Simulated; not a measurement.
# Structure: InCl₃ bilayer

InCl₃ bilayer; a = 6.464 Å in the plane. Cell and atoms were relaxed with PBE with D3(BJ) dispersion.

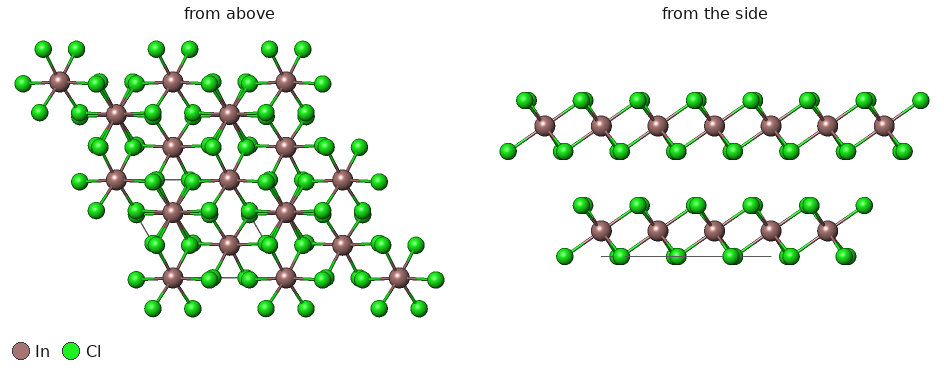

Two layers lie on one another. The gap between them, from the highest nuclei of one to the lowest of the next, measures 3.09 Å, and no bonds cross it. The closest atoms on its two sides are 3.74 Å apart. Each In has six Cl neighbours, 2.55 Å away, at the corners of an octahedron. Seen from above, the upper and lower neighbours of In show at different places, turned by about 60°, which tells the octahedron from a prism.

The run (cell relaxation, PBE-D3(BJ), InCl3, 16 atoms, k-mesh 6×6×1, cutoff 420 eV) took 2.4 min on 4 threads of Arm Neoverse V1, shared host.
